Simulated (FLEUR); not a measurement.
# 2 ML Fe on Cu(001), 3 substrate layers: which magnetic order is lowest

A self-consistent run ends on one state, which hangs on the start. Several orders of 2 ML Fe on Cu(001), 3 substrate layers are started in FLEUR and their energies compared.

Method: PBE; all-electron FLAPW film, Dirac cores, scalar-relativistic bands, in FLEUR MaX-R8.1.

## Step 1: Starting point

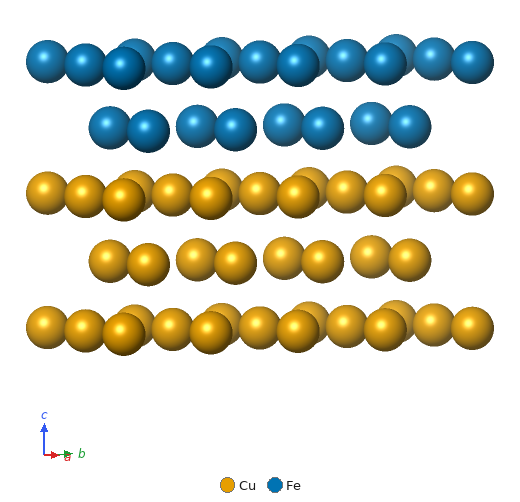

The cell as given, from the side, with the c axis up (copper orange, iron blue). 2×4×1 cells are drawn. Some periodic images of atoms are drawn too.

The cell holds 5 atoms: 3 Cu and 2 Fe. Its edges and angles: a = 2.556 Å, b = 2.556 Å, c = 21.153 Å, α = 90.0°, β = 90.0°, γ = 90.0°. Pseudomorphic film on a typed substrate lattice, hard-sphere layer spacings, unrelaxed. Vacuum lies along c.

Structure file:

```cif
data_structure
_symmetry_space_group_name_H-M 'P 1'
_symmetry_Int_Tables_number 1
_cell_length_a 2.5562
_cell_length_b 2.5562
_cell_length_c 21.1528
_cell_angle_alpha 90.000
_cell_angle_beta 90.000
_cell_angle_gamma 90.000
_cell_volume 138.21
loop_
_atom_site_label
_atom_site_type_symbol
_atom_site_fract_x
_atom_site_fract_y
_atom_site_fract_z
_atom_site_occupancy
Cu1 Cu 0.00000 0.00000 0.33093 1
Cu2 Cu 0.50000 0.50000 0.41638 1
Cu3 Cu 0.00000 0.00000 0.50183 1
Fe4 Fe 0.50000 0.50000 0.58606 1
Fe5 Fe 0.00000 0.00000 0.66907 1
```

The settings of this session are cheaper than careful work needs (see the inputs), so it shows what such settings give, not the properties of the crystal.

## Step 2: Run 1 (ferro ++)

The parallel start is the test of whether parallel moments hold.

inpgen writes inp.xml from crystal.txt; cutoffs, mixing, functional, smearing and local orbitals are then set in the file. The k list default-1 (kpts.xml, not shown) is a Γ-centred 10×10×1 mesh; where the ranks do not divide the number of points, some are split in two of half the weight.

inp.xml

```
<?xml version="1.0" encoding="UTF-8" standalone="no"?>
<fleurInput fleurInputVersion="0.39">
   <comment>
      Fe2Cu3
   </comment>
   <calculationSetup>
      <cutoffs Kmax="2.54" Gmax="7.6" GmaxXC="7.6" numbands="0"/>
      <scfLoop itmax="120" minDistance="0.00002" maxIterBroyd="15" imix="Anderson" alpha="0.03" precondParam="0.0" spinf="2.0" sdNocoIR="T"/>
      <coreElectrons ctail="T" frcor="F" kcrel="0" coretail_lmax="0"/>
      <xcFunctional name="pbe" relativisticCorrections="F"/>
      <magnetism jspins="2"/>
      <soc l_soc="F" theta="0.0" phi="0.0" spav="F"/>
      <expertModes spex="0" secvar="F"/>
      <geometryOptimization l_f="F" forcealpha="1.0" forcemix="BFGS" epsdisp="0.00001" epsforce="0.00001"/>
      <ldaU l_linMix="F" mixParam="0.05" spinf="1.0"/>
   </calculationSetup>
   <cell>
      <bzIntegration valenceElectrons="65.0" mode="hist" fermiSmearingEnergy="0.00110248">
         <kPointListSelection listName="default-1"/>
         <xi:include xmlns:xi="http://www.w3.org/2001/XInclude" href="kpts.xml"> </xi:include>
      </bzIntegration>
      <xi:include xmlns:xi="http://www.w3.org/2001/XInclude" href="sym.xml"> </xi:include>
      <filmLattice scale="1.0" dVac="18.9" dTilda="21.4">
         <bravaisMatrixFilm>
            <row-1>    4.8305009121673983     0.0000000000000000</row-1>
            <row-2>    0.0000000000000000     4.8305009121673983</row-2>
         </bravaisMatrixFilm>
         <vacuumEnergyParameters vacuum="1" spinUp="-.25" spinDown="-.25"/>
         <vacuumEnergyParameters vacuum="2" spinUp="-.25" spinDown="-.25"/>
      </filmLattice>
   </cell>
   <atomSpecies>
      <species name="Copper (Cu)" element="Cu" atomicNumber="29">
         <mtSphere radius="2.29" gridPoints="757" logIncrement="0.016"/>
         <atomicCutoffs lmax="8" lnonsphr="6"/>
         <electronConfig flipSpins="F">
            <coreConfig>(1s1/2) (2s1/2) (2p1/2) (2p3/2) (3s1/2) (3p1/2) (3p3/2)</coreConfig>
            <valenceConfig>(4s1/2) (3d3/2) (3d5/2)</valenceConfig>
            <stateOccupation state="(4s1/2)" spinUp="0.500000" spinDown="0.500000"/>
         </electronConfig>
         <energyParameters s="4" p="4" d="3" f="4"/>
      </species>
      <species name="Iron (Fe) 2.801" element="Fe" atomicNumber="26">
         <mtSphere radius="2.26" gridPoints="747" logIncrement="0.016"/>
         <atomicCutoffs lmax="8" lnonsphr="6"/>
         <electronConfig flipSpins="F">
            <coreConfig>(1s1/2) (2s1/2) (2p1/2) (2p3/2)</coreConfig>
            <valenceConfig>(3s1/2) (3p1/2) (3p3/2) (4s1/2) (3d3/2) (3d5/2)</valenceConfig>
            <stateOccupation state="(3d3/2)" spinUp="1.4005" spinDown="0.9995"/>
            <stateOccupation state="(3d5/2)" spinUp="3.0" spinDown="0.6"/>
         </electronConfig>
         <energyParameters s="4" p="4" d="3" f="4"/>
         <lo type="SCLO" l="0" n="3" eDeriv="0"/>
         <lo type="SCLO" l="1" n="3" eDeriv="0"/>
      </species>
   </atomSpecies>
   <atomGroups>
      <atomGroup species="Copper (Cu)">
         <filmPos label="                   1">.0000000000 .0000000000 -6.7583826527</filmPos>
         <force calculate="T" relaxXYZ="TTT"/>
      </atomGroup>
      <atomGroup species="Copper (Cu)">
         <filmPos label="                   2">1.000/2.000 1.000/2.000 -3.3426960441</filmPos>
         <force calculate="T" relaxXYZ="TTT"/>
      </atomGroup>
      <atomGroup species="Copper (Cu)">
         <filmPos label="                   3">.0000000000 .0000000000 .0729905646</filmPos>
         <force calculate="T" relaxXYZ="TTT"/>
      </atomGroup>
      <atomGroup species="Iron (Fe) 2.801">
         <filmPos label="                   4">1.000/2.000 1.000/2.000 3.4401100670</filmPos>
         <force calculate="T" relaxXYZ="TTT"/>
      </atomGroup>
      <atomGroup species="Iron (Fe) 2.801">
         <filmPos label="                   5">.0000000000 .0000000000 6.7583826527</filmPos>
         <force calculate="T" relaxXYZ="TTT"/>
      </atomGroup>
   </atomGroups>
   <output dos="F" band="F" slice="F">
      <bandDOS minEnergy="-.5*Htr" maxEnergy="0.5*Htr" sigma="0.015" storeEVData="T"/>
      <plotting iplot="0" polar="F">
         <plot TwoD="T" vec1="  1.0  0.0  0.0" vec2="  0.0  1.0  0.0" vec3="  0.0  0.0  1.0" zero="  0.0  0.0 -0.5" file="plot"/>
      </plotting>
      <moessbauerParams electricFieldGradient="F" isomerShift="F" coreHyperfine="F" valenceHyperfine="F"/>
   </output>
</fleurInput>
```

crystal.txt

```
Fe2Cu3
&input film=T cartesian=F /
2.55619100000  0.00000000000  0.00000000000
0.00000000000  2.55619100000  0.00000000000
0.00000000000  0.00000000000  1.00000000000
1.8897261246
1.0 1.0 1.0

5
29 0.00000000000  0.00000000000  -6.75838265273
29 0.50000000000  0.50000000000  -3.34269604405
29 0.00000000000  0.00000000000  0.07299056463
26 0.50000000000  0.50000000000  3.44011006705 : 2.801
26 0.00000000000  0.00000000000  6.75838265273 : 2.801

&kpt div1=10 div2=10 div3=1 gamma=T /
```

Run with:

```
$ OMP_NUM_THREADS=1 inpgen -f crystal.txt > inpgen.log  # inp.xml is then edited as shown
$ OMP_NUM_THREADS=1 mpirun -n 2 fleur_MPI > fleur.log
```

Output:

```text
Welcome to FLEUR        (www.flapw.de)
      MaX-Release 8.1          (www.max-centre.eu)

 ========== k-point set info ==========
 Selected k-point list: default-1
 k-point list type: mesh
 0 x 0 x 0
 Number of k points: 22

 ------------Calculation Setup---------------------------
 Number of MPI-tasks      :            2
 Number of PE/node        :            2
 Number of OMP-threads    :            1
 k-points in parallel     :            2
 pe's per k-point         :            1
 No of k-point loops      :           11
 Eigenvalue solver        :       lapack
 Number of basis functions:          186
 Approximate size of matrices (H+S) per k-point:         0.001 GB
 --------------------------------------------------------
 Iteration:     1   Distance:     161.15642550 me/bohr^3
 Iteration:     2   Distance:     140.15991535 me/bohr^3
 Iteration:     3   Distance:     127.63678036 me/bohr^3
 Iteration:     4   Distance:      65.69470366 me/bohr^3
 Iteration:     5   Distance:      25.90836090 me/bohr^3
 Iteration:     6   Distance:      25.99071837 me/bohr^3
 Iteration:     7   Distance:      26.29886481 me/bohr^3
 Iteration:     8   Distance:      25.39076092 me/bohr^3
 Iteration:     9   Distance:       8.75285161 me/bohr^3
 Iteration:    10   Distance:       8.49354657 me/bohr^3
[... 35 iterations left out ...]
 Iteration:    46   Distance:       0.00040631 me/bohr^3
 Iteration:    47   Distance:       0.00042267 me/bohr^3
 Iteration:    48   Distance:       0.00025100 me/bohr^3
 Iteration:    49   Distance:       0.00018147 me/bohr^3
 Iteration:    50   Distance:       0.00010924 me/bohr^3
 Iteration:    51   Distance:       0.00008099 me/bohr^3
 Iteration:    52   Distance:       0.00005087 me/bohr^3
 Iteration:    53   Distance:       0.00002296 me/bohr^3
 Iteration:    54   Distance:       0.00002358 me/bohr^3
 Iteration:    55   Distance:       0.00000806 me/bohr^3

 ********************************************************************
 Run finished successfully
 Stop message:
   all done
 ********************************************************************

--- out.xml (last complete iteration) ---
<iteration numberForCurrentRun="   55" overallNumber="   55">
         [... left out ...]
         <bandgap value="0.0009492022" units="eV"/>
         <sumValenceSingleParticleEnergies value="-52.5569884048" units="Htr"/>
         <FermiEnergy value="-0.1600774738" units="Htr"/>
         <valenceDensity>
            <mtCharges spin="1">
               <mtCharge atomType="1" total="4.9386604" s="0.2207720" p="0.1057788" d="4.5989990" f="0.0051664"/>
               <mtCharge atomType="2" total="4.9757908" s="0.2147318" p="0.1598185" d="4.5827390" f="0.0071424"/>
               <mtCharge atomType="3" total="5.0147536" s="0.2239975" p="0.1677864" d="4.6008066" f="0.0086756"/>
               <mtCharge atomType="4" total="8.6117527" s="1.1775746" p="3.1325532" d="4.2773836" f="0.0099656"/>
               <mtCharge atomType="5" total="8.6491618" s="1.1841424" p="3.0988203" d="4.3476757" f="0.0077176"/>
            </mtCharges>
            <mtCharges spin="2">
               <mtCharge atomType="1" total="4.9314162" s="0.2188384" p="0.1051177" d="4.5950461" f="0.0048316"/>
               <mtCharge atomType="2" total="4.9751758" s="0.2158156" p="0.1608950" d="4.5805944" f="0.0069185"/>
               <mtCharge atomType="3" total="4.9977801" s="0.2383644" p="0.1873068" d="4.5551418" f="0.0071918"/>
               <mtCharge atomType="4" total="6.0176467" s="1.1727320" p="3.1406801" d="1.6890774" f="0.0071965"/>
               <mtCharge atomType="5" total="5.8920838" s="1.1709795" p="3.0996376" d="1.6116307" f="0.0048604"/>
            </mtCharges>
            <spinDependentCharge spin="1" total="35.2790516" interstitial="2.9987289" mtSpheres="32.1901194" vacuum1="0.0546826" vacuum2="0.0355208"/>
            <spinDependentCharge spin="2" total="29.7209493" interstitial="2.8342506" mtSpheres="26.8141026" vacuum1="0.0376125" vacuum2="0.0349835"/>
            <totalCharge value="65.0000008990"/>
         </valenceDensity>
         [... left out ...]
         <allElectronCharges>
            <spinDependentCharge spin="1" total="72.2790516" interstitial="3.0048708" mtSpheres="69.1839654" vacuum1="0.0546826" vacuum2="0.0355328"/>
            <spinDependentCharge spin="2" total="66.7209493" interstitial="2.8404101" mtSpheres="63.8079311" vacuum1="0.0376125" vacuum2="0.0349955"/>
            <totalCharge value="139.0000008594"/>
         </allElectronCharges>
         <magneticMomentsInMTSpheres units="muBohr">
            <globalMagMoment atomType="1" vec="0.00000   0.00000   0.00724"/>
            <localMagMoment atomType="1" vec="0.00000   0.00000   0.00724"/>
            <globalMagMoment atomType="2" vec="0.00000   0.00000   0.00061"/>
            <localMagMoment atomType="2" vec="0.00000   0.00000   0.00061"/>
            <globalMagMoment atomType="3" vec="0.00000   0.00000   0.01699"/>
            <localMagMoment atomType="3" vec="0.00000   0.00000   0.01699"/>
            <globalMagMoment atomType="4" vec="0.00000   0.00000   2.59411"/>
            <localMagMoment atomType="4" vec="0.00000   0.00000   2.59411"/>
            <globalMagMoment atomType="5" vec="0.00000   0.00000   2.75708"/>
            <localMagMoment atomType="5" vec="0.00000   0.00000   2.75708"/>
         </magneticMomentsInMTSpheres>
         <moessbauerParams unitsHFF="kG" unitsIS="e/bohr^3" unitsEFG="Htr/bohr^2">
         </moessbauerParams>
         <totalEnergy value="    -7509.7554422561" units="Htr">
            <sumOfEigenvalues value="    -4381.9983540641">
               <coreElectrons value="-4329.4413656593"/>
               <valenceElectrons value="-52.5569884048"/>
            </sumOfEigenvalues>
            <densityCoulombPotentialIntegral value="-11603.6452751293"/>
            <densityEffectivePotentialIntegral value="-12011.7321137846"/>
            <chargeDenXCDenIntegral value="-314.1658053974"/>
            <FockExchangeEnergyValence value="0.0000000000"/>
            <FockExchangeEnergyCore value="0.0000000000"/>
            <atomTypeDependentContributions atomType="1">
               <electronNucleiInteractionDifferentMTs value="1987.0914192095"/>
               <MadelungTerm value="-5.4444934887"/>
            </atomTypeDependentContributions>
            <atomTypeDependentContributions atomType="2">
               <electronNucleiInteractionDifferentMTs value="1987.4380111646"/>
               <MadelungTerm value="-4.9129394765"/>
            </atomTypeDependentContributions>
            <atomTypeDependentContributions atomType="3">
               <electronNucleiInteractionDifferentMTs value="1987.8631628338"/>
               <MadelungTerm value="-4.5078778140"/>
            </atomTypeDependentContributions>
            <atomTypeDependentContributions atomType="4">
               <electronNucleiInteractionDifferentMTs value="1517.2955607634"/>
               <MadelungTerm value="-5.8263498559"/>
            </atomTypeDependentContributions>
            <atomTypeDependentContributions atomType="5">
               <electronNucleiInteractionDifferentMTs value="1516.8645521748"/>
               <MadelungTerm value="-6.2563922332"/>
            </atomTypeDependentContributions>
            <tkbTimesEntropy value="0.0005032630"/>
            <freeEnergy value="-7509.7559455191"/>
            <extrapolationTo0K value="-7509.7556938876"/>
         </totalEnergy>
         <densityConvergence units="me/bohr^3">
            <chargeDensity spin="1" distance="0.0000027737"/>
            <chargeDensity spin="2" distance="0.0000075524"/>
            <overallChargeDensity distance="0.0000080561"/>
            <spinDensity distance="0.0000080351"/>
         </densityConvergence>
      </iteration>
```

It took 2.2 min on 2 MPI ranks of Arm Neoverse N1, shared host; peak memory 0.2 GiB.

Spin moment in the muffin-tin sphere by atom:

| atom | spin moment in the muffin-tin sphere (μB) |
| --- | --- |
| Cu1 | 0.01 |
| Cu2 | 0.00 |
| Cu3 | 0.02 |
| Fe4 | 2.59 |
| Fe5 | 2.76 |

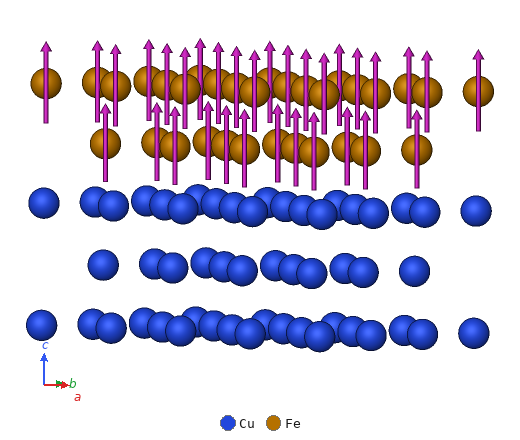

Spin moment in the muffin-tin sphere as arrows, the longest 2.76 μB. Up and down stand for the sign. Arrows give size and sign along the axis of quantisation, drawn up and down the page. 4×3×1 cells are drawn. Some periodic images of atoms are drawn too.

This step gave:

```yaml
free_energy: -204350.8696 eV
program_s_band_gap_on_this_mesh_in_a_metal_only_a_level_spacing: 9.49e-4 eV
magnetization: 5.558 μB
final_state: ferromagnetic
```

After 55 cycles the largest moment stands at 2.76 μB.

[end of part 1 of 3]

[Logs and program files are shortened in this print: banners, set-up blocks, solver, clock and traceback lines can be left out without a mark of their own.]

[Logs are printed without paths, hosts, clocks, repeated set-up lines and the standing remarks that a program may print on its own settings, such as how far it seeks lower states.]

[Hosts, paths, dates, database ids (printed as entryN), source tags and the programs' standing remarks are cut or masked in the printed files.]

[Where a cell is said to come from a database of computed structures, the database is the Materials Project.]
